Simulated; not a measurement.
Input of the run:

```
crystal:
  lattice:
    - [3.6448254938, 0.0, 0.0]
    - [-1.8224127469, 3.15651147, 0.0]
    - [0.0, 0.0, 8.2457668371]
  atoms:
    - { symbol: Mn, position: [0.3333333333, 0.6666666667, 0.0], spin: -0.25 }
    - { symbol: Mn, position: [0.6666666667, 0.3333333333, 0.0], spin: -0.25 }
    - { symbol: Mn, position: [0.0, 0.0, 0.1924547703], spin: 3.82 }
    - { symbol: Mn, position: [0.0, 0.0, 0.8075452297], spin: 3.82 }
    - { symbol: Ga, position: [0.0, 0.0, 0.5], spin: -0.12 }
basis:
  ecutwfc: 420
kpoints:
  mp_grid: { grid: [12, 12, 6] }
  band_path:
    path:
      - [[0.0, 0.0, 0.0], [0.5, 0.0, 0.0], [0.33333333, 0.33333333, 0.0], [0.0, 0.0, 0.0], [0.0, 0.0, 0.5], [0.5, 0.0, 0.5], [0.33333333, 0.33333333, 0.5], [0.0, 0.0, 0.5]]
      - [[0.5, 0.0, 0.5], [0.5, 0.0, 0.0]]
      - [[0.33333333, 0.33333333, 0.5], [0.33333333, 0.33333333, 0.0]]
    npoints: 14
hamiltonian:
  xc: pbe
scf:
  occupations: { method: gaussian, width: 0.1 }
  n_extra_bands: 12
output:
  forces: true
  stress: true
  eigenvalues: true
  populations: true
  dos: { projected: true, de: 0.02, nscf_kmesh: { grid: [15, 15, 8] } }
  bader: true
  write_density: true
  write_potential: true
  elf: true
  volumetric_format: npy
magnetization:
  spin_polarized: true
checkpoint:
  read: start.run
  write: ck
  compress: false
  write_wavefunctions: false
  write_every: 100000
```

Launched with:
```bash
dft run input.yaml --threads 1 --pin off --max-ram 2560MiB --backend cpu --events-out ev --progress --plain --runs-dir out
```

Predict the main features of the band structure and density of states. The path is Γ–M–K–Γ–A–L–H–A|L–M|H–K.

A metal: 2 spin-up and 3 spin-down bands cross the Fermi level along this path. The density of states at the Fermi level is about 4.5 per eV and cell (mean within 0.25 eV), or 0.91 per atom. By projected weight, the states within 0.3 eV of the Fermi level are Mn (85 %) and Ga (15 %). At the Fermi level spin up gives about 1.5 and spin down about 3 states per eV, a polarisation (up − down)/(up + down) of about −0.3.

The structure is an invented one, so it need not be a known or stable phase.

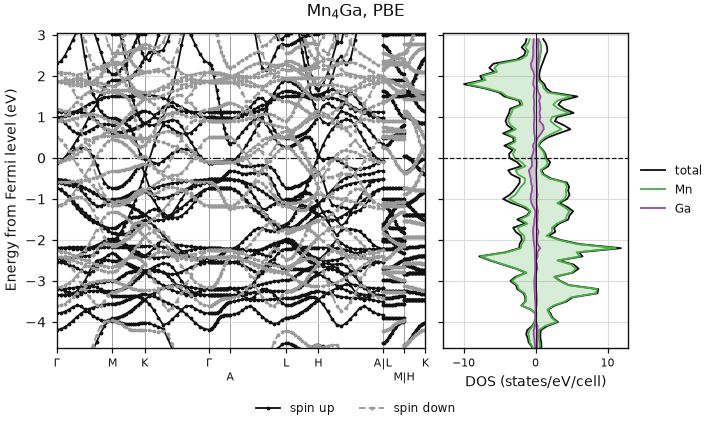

Band structure and density of states. Energies are counted from the Fermi level. The partial curves are projected on Löwdin-orthogonalised atomic shells. Spin-down states are drawn negative.

Cost: the run behind this (5 atoms in its input, 2 SCF iterations) took 3.2 min on one thread of Intel Xeon at 2.7 GHz, with a peak memory of 0.79 GiB. The host was shared, and the program was a development build.
